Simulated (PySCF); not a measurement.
**Excited-state calculation of C$_{5}$H$_{13}$BO**

C$_{5}$H$_{13}$BO, computed with TDDFT PBE0/def2-SVPD, vertical, gas phase, core orbitals frozen in the response (PySCF 2.14.0).

The geometry comes from this level: GFN2-xTB.

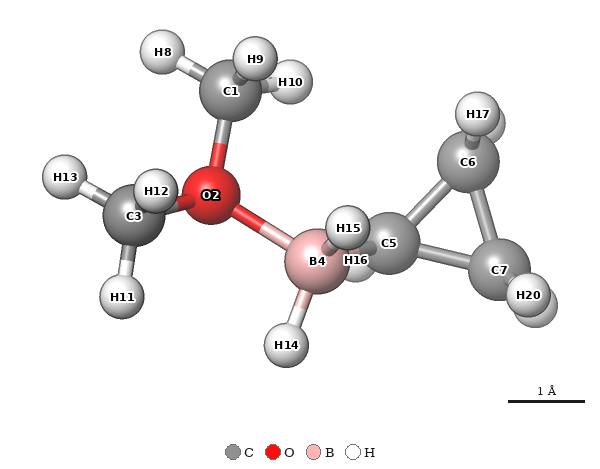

The structure (ball-and-stick view, seen at a tilt; atoms are numbered from 1 in the order of the input). Bond lengths as drawn: B–C 1.60 Å, B–H 1.19 Å, B–O 1.69 Å, C–C 1.49 to 1.51 Å, C–H 1.08 to 1.09 Å and C–O 1.41 to 1.42 Å.

**Results in brief**

- outcome: converged
- total energy: −297.806277 hartree
- HOMO: −7.22 eV
- LUMO: 0.45 eV
- dipole moment: 4.31 D
- mean polarisability: 81.10 a.u.
- lowest singlet excitation: 6.81 eV
- hardware: 1 CPU thread, shared host
- wall time: 43 s
- peak memory: 0.99 GiB

**Input file**
```
{"job": {"kind": "uv", "xc": "PBE0", "basis": "def2-SVPD", "nstates": 6, "ntriplets": 2}, "charge": 0, "multiplicity": 1}
C      1.197430     1.338547    -0.387167
O      1.357347     0.059998     0.197977
C      2.580330    -0.540689    -0.179101
B      0.036750    -0.946831    -0.115255
C     -1.216055    -0.224609     0.568898
C     -2.135306     0.705862    -0.179213
C     -2.615570    -0.651711     0.221746
H      2.006166     1.997019    -0.057629
H      1.196723     1.276819    -1.480114
H      0.239187     1.725538    -0.050156
H      2.643251    -1.496140     0.336161
H      2.623057    -0.713186    -1.259241
H      3.414435     0.099160     0.123576
H      0.353859    -1.952587     0.431753
H     -0.014882    -1.026341    -1.303487
H     -1.086957     0.033755     1.618049
H     -1.949073     0.880075    -1.229729
H     -2.548147     1.565561     0.333104
H     -3.353543    -0.726036     1.007700
H     -2.734151    -1.393524    -0.553628
```

The first line tells a small driver script what to run in PySCF; the rest is the geometry in Å.

Launch command:
```bash
OMP_NUM_THREADS=1 python <driver script> task.json out
```

**Output**
```
coarse grid: 15664 points
cycle   1  E = -297.6977067650  dE =  6.825e-01  |g| = 4.418e-01  |ddm| = 6.594e+00
cycle   2  E = -297.6839824682  dE =  1.372e-02  |g| = 5.234e-01  |ddm| = 1.859e+00
cycle   3  E = -297.7535863042  dE = -6.960e-02  |g| = 7.172e-02  |ddm| = 1.070e+00
cycle   4  E = -297.7544309479  dE = -8.446e-04  |g| = 3.309e-02  |ddm| = 1.548e-01
cycle   5  E = -297.7546443925  dE = -2.134e-04  |g| = 8.662e-03  |ddm| = 5.806e-02
cycle   6  E = -297.7546594334  dE = -1.504e-05  |g| = 2.167e-03  |ddm| = 2.045e-02
cycle   7  E = -297.7546605853  dE = -1.152e-06  |g| = 3.361e-04  |ddm| = 4.860e-03
final grid: 148296 points
cycle   8  E = -297.8062410029  dE = -6.682e-05  |g| = 1.276e-02  |ddm| = 2.671e-01
cycle   9  E = -297.8062137149  dE =  2.729e-05  |g| = 1.764e-02  |ddm| = 4.351e-02
cycle  10  E = -297.8062762769  dE = -6.256e-05  |g| = 1.748e-03  |ddm| = 2.227e-02
cycle  11  E = -297.8062769983  dE = -7.214e-07  |g| = 2.512e-04  |ddm| = 3.112e-03
cycle  12  E = -297.8062770099  dE = -1.153e-08  |g| = 1.033e-04  |ddm| = 8.130e-04
cycle  13  E = -297.8062770124  dE = -2.568e-09  |g| = 2.404e-05  |ddm| = 2.257e-04
cycle  14  E = -297.8062770126  dE = -1.404e-10  |g| = 4.353e-06  |ddm| = 6.475e-05
```

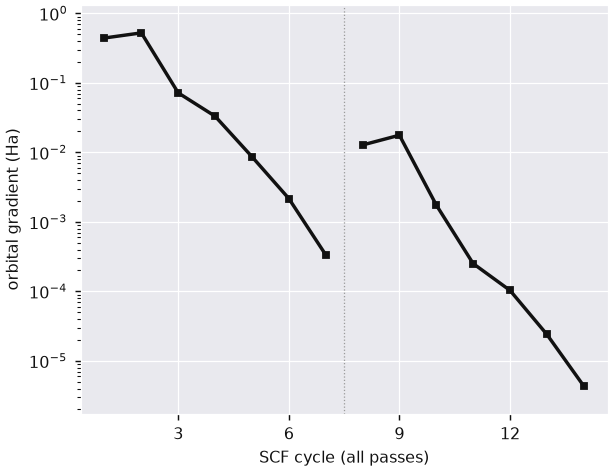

Convergence of the self-consistent field: orbital gradient against the SCF cycle. The dotted line marks the change from a coarse to the final integration grid. The first 7 cycles use a coarse grid, the final grid takes over at cycle 8, and the field converges after 14 cycles in all.

```
converged SCF energy = -297.8062770126

Static polarisability (au): isotropic 81.103, principal 69.344 79.721 94.244

Singlet excitations
state   eV       nm        f      main configurations
  1   6.8115    182.0   0.01683   H->L 0.95
  2   7.1497    173.4   0.00788   H-1->L 0.89
  3   7.2165    171.8   0.01071   H->L+1 0.85
  4   7.5135    165.0   0.01013   H->L+2 0.84
  5   7.5289    164.7   0.00219   H-1->L+1 0.60, H-2->L 0.22
  6   7.5819    163.5   0.01104   H->L+3 0.74, H->L+4 0.16

Triplet excitations (Tamm-Dancoff, eV): 6.7280 7.0296
```

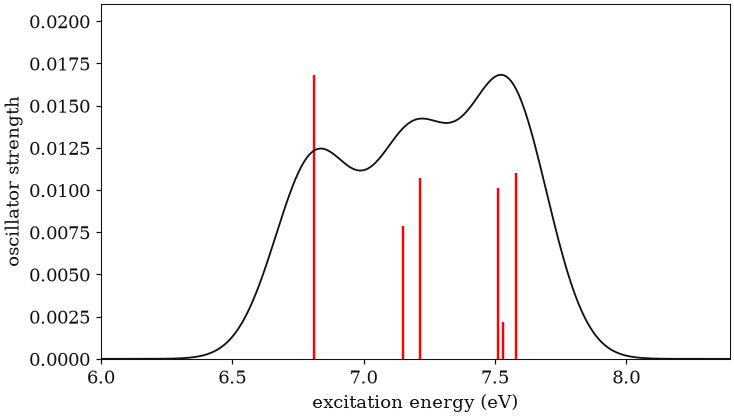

Computed excitations as sticks (degenerate states added up, dark ones marked on the axis), with a Gaussian envelope of 0.35 eV full width at half maximum, scaled to the tallest. Of the 6 states the lowest lies at 6.81 eV (f = 0.017); the strongest line is at 6.81 eV, or 182 nm (f = 0.017).

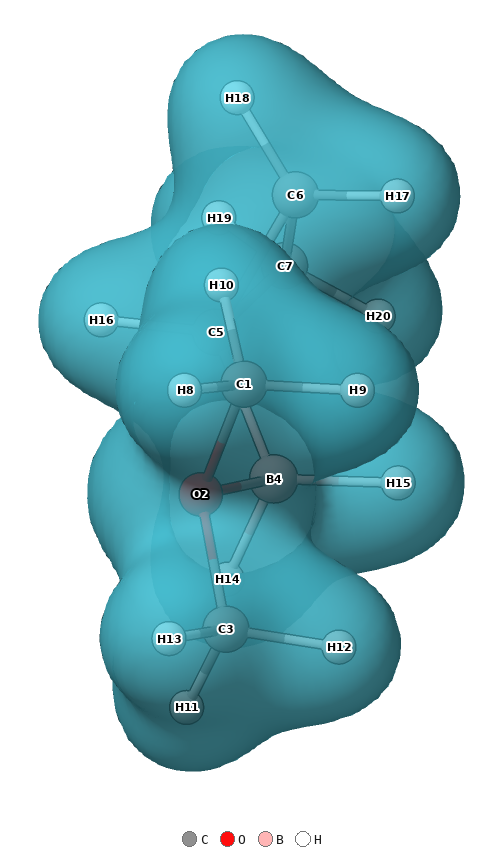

Isosurface of the total electron density at 0.2 e/Å³ (cyan), seen at an oblique angle. At this value the surface is in one piece. On the grid the lowest density along these lines, outside the cores, is 1.7 e/Å³ (C–O, 1.41 Å), 1.6 e/Å³ (C–C, 1.49 Å), 1.2 e/Å³ (C–B, 1.60 Å) and 0.52 e/Å³ (B–O, 1.69 Å).

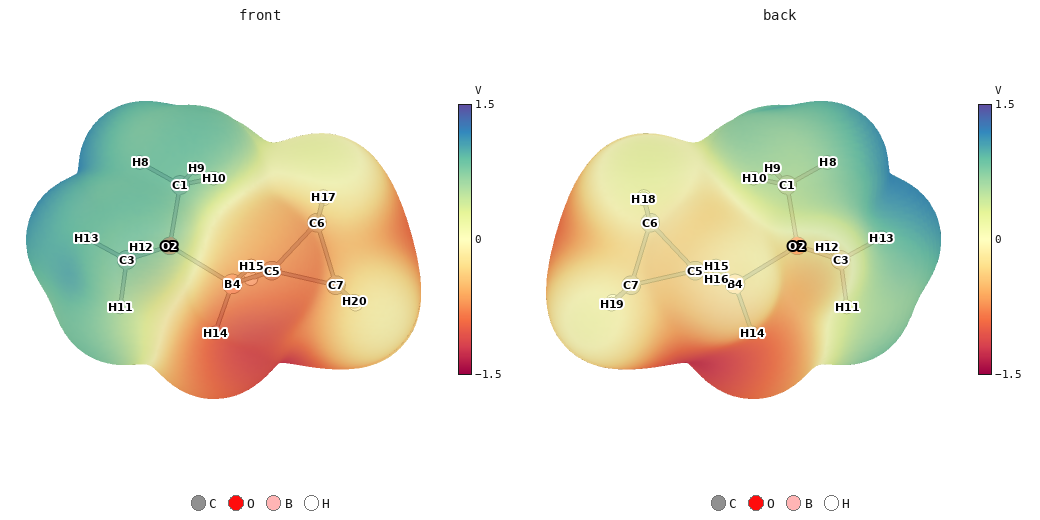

The molecular electrostatic potential painted on the density surface at 0.001 e/bohr³, seen at a tilt and from behind; red is negative and blue positive.

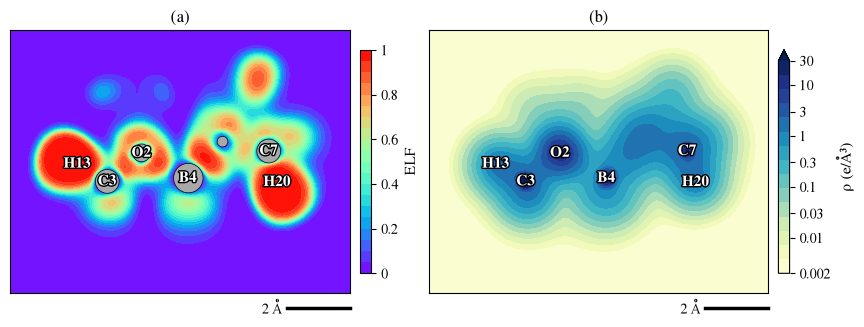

(a) electron localisation function; (b) electron density on the plane of atoms O2, C3 and H13. Grey discs, where drawn, cover atomic cores. The section cuts through O, C, B and H sites.

Hardware: one thread of Arm Neoverse V2. The machine was shared with other jobs.
